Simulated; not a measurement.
```xyz
7
charge 0, multiplicity 1
F     0.2772    1.1551   -1.5954
C    -0.1043    0.8721   -0.2952
B     0.0775   -0.6288    0.0872
Cl   -0.3664   -1.1166    1.7004
H    -1.1538    1.1718   -0.1671
H     0.4771    1.5101    0.3851
H     0.5002   -1.4543   -0.6584
```

Describe the molecule in this file.

The molecule is CH₃BClF. This geometry has Cs symmetry. Coordination: 1 C tetrahedral; 1 B trigonal planar.

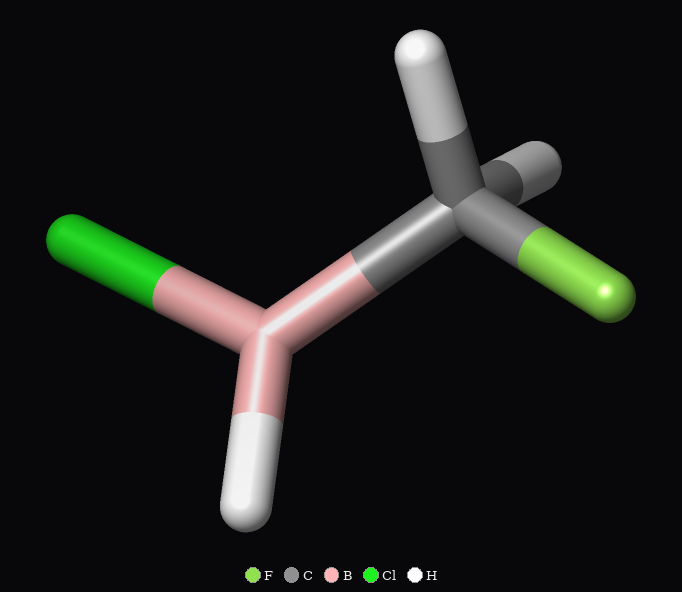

Source: calculation with the program.

The CCSD(T)/def2-TZVPP run behind this (7 atoms in its input) needed 49 s of wall time on 2 threads of Arm Neoverse V2. The host was shared, and the program was a development build.
